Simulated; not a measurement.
BCu$_{4}$ (doublet)

The calculation's input:

```
crystal:
  periodic: [false, false, false]
  atoms:
    - {symbol: B, position_ang: [-0.873420, -0.364539, -0.029958]}
    - {symbol: Cu, position_ang: [-1.021525, 1.565070, -0.240485]}
    - {symbol: Cu, position_ang: [0.846912, 0.195543, -1.138551]}
    - {symbol: Cu, position_ang: [0.667371, 0.436389, 1.189943]}
    - {symbol: Cu, position_ang: [0.380663, -1.832463, 0.219040]}
basis:
  gaussian: {orbitals: def2-TZVP, initial_orbitals: start.molden}
magnetization: {spin_polarized: true, initial_magnetization: 1}
hamiltonian: {xc: pbe0, dispersion: d4}
scf: {omitted_lower_state_checks: [starts]}
output: {orbitals: {seedname: orbitals}}
```

Run with:

```sh
dft run in.yaml --threads 4 --pin off --events-out ev --progress --plain --max-ram 4787MiB
```

Geometry: B3LYP-D4/def2-SVP.

All numbers below come from UKS PBE0-D4/def2-TZVP.

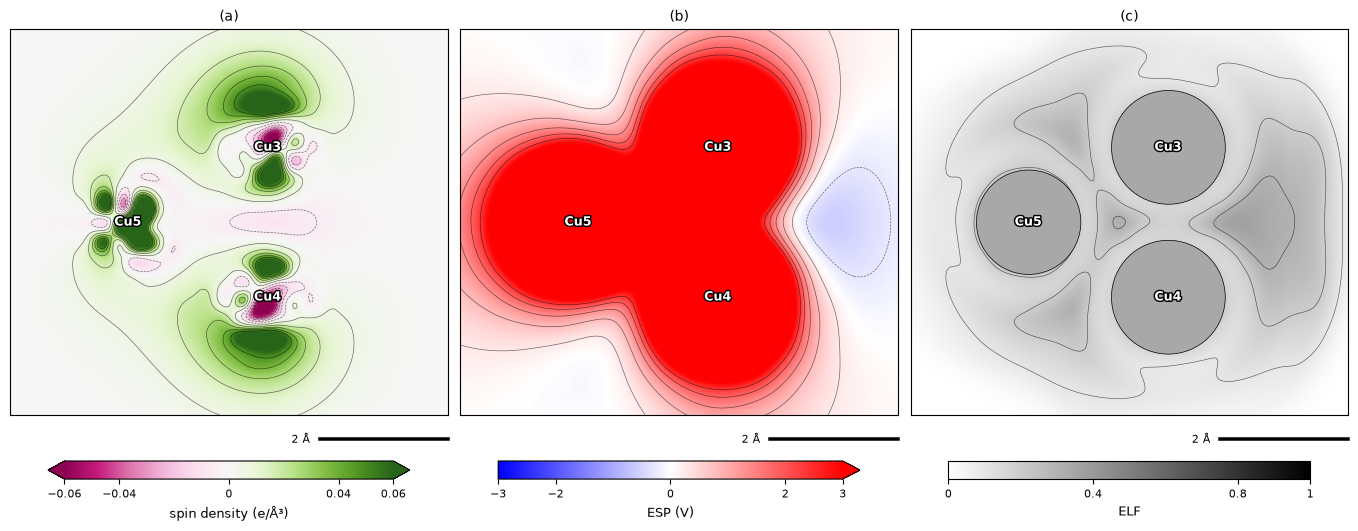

Figure 1. (a) spin density (α minus β); (b) molecular electrostatic potential; (c) ELF on the plane of atoms Cu3, Cu4 and Cu5. Grey discs cover the atomic cores in the ELF map.

Describe what can be read from this map.

Answer. The plane passes through Cu nuclei.
Cu–Cu (2.35 Å): the ELF is about 0.20 at the midpoint.
Cu–Cu (2.48 Å): the ELF is about 0.20 at the midpoint.
The unpaired spin (1 electron) lies mostly on B1 (about 0.3), Cu3 (about 0.2), Cu4 (about 0.2), Cu2 (about 0.1) and Cu5 (about 0.1), in electrons by Hirshfeld's partition.
In this plane, outside the dense part of the molecule, the potential is most negative (−0.6 V) near B1, which lies off the plane.

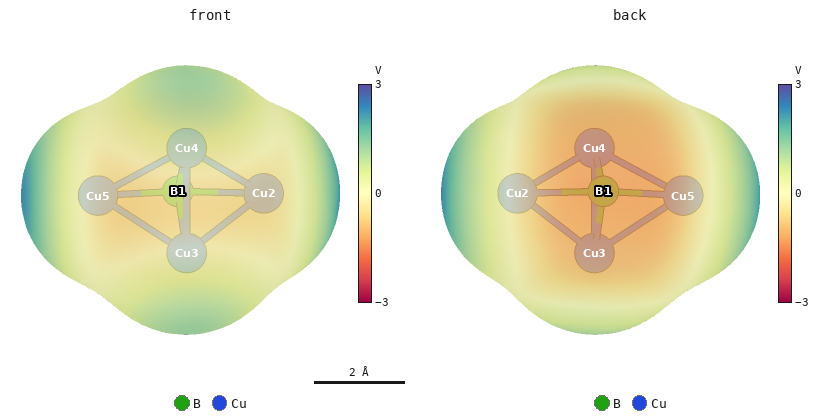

Figure 2. The molecular electrostatic potential painted on the density surface at 0.002 e/bohr³, seen from the front and from behind; red is negative and blue positive.

Where is the surface potential most negative and most positive?

Answer. The most negative region (about −1.3 V, or −30 kcal/mol for a unit charge) lies over B1, the most positive (about +2.2 V, or +51 kcal/mol for a unit charge) over Cu2 and Cu5.

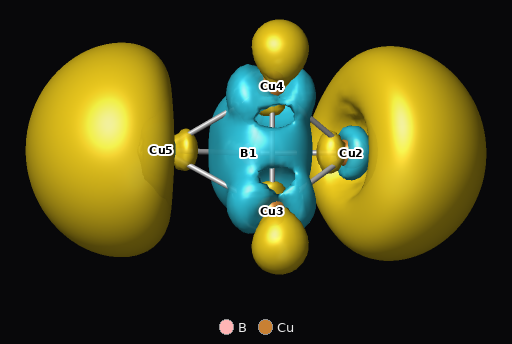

Figure 3. The LUMO (α) at ±0.06 Å⁻³ᐟ² (yellow and cyan are the two phases), seen at a tilt.

Describe this orbital and give its energy.

Answer. By Hirshfeld shares it lies mainly on Cu2 (about 35 %), Cu5 (about 35 %), B1 (about 10 %), Cu3 (about 10 %) and Cu4 (about 10 %). Its energy is −2.14 eV.

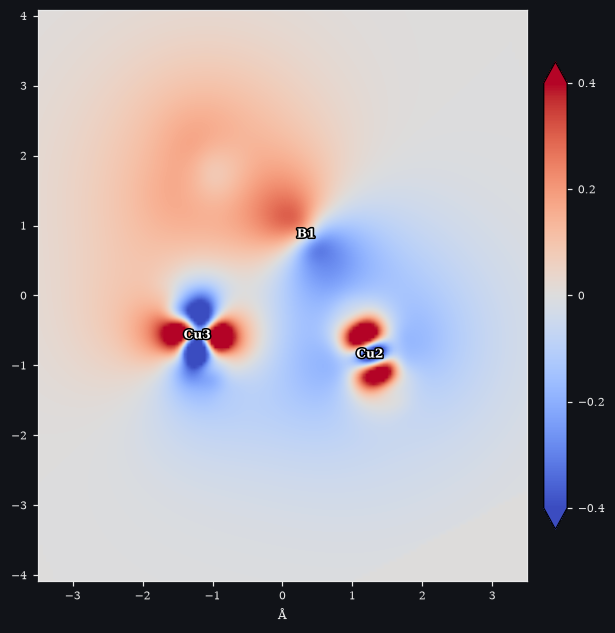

Figure 4. The HOMO−1 (β) on the plane of atoms B1, Cu2 and Cu3 (values in Å⁻³ᐟ²; the overall sign is arbitrary).

Where does this orbital lie, and at what energy?

Answer. It lies mainly on Cu2 (about 25 %), Cu5 (about 25 %), Cu3 (about 20 %), Cu4 (about 20 %) and B1 (about 15 %). Its energy is −5.84 eV.

Run time: the PBE0-D4/def2-TZVP single point behind this (5 atoms in its input) took 9.5 s (wall time) on 4 threads of Intel Xeon Platinum 8581C. The host was shared with other jobs. The program was a development build.
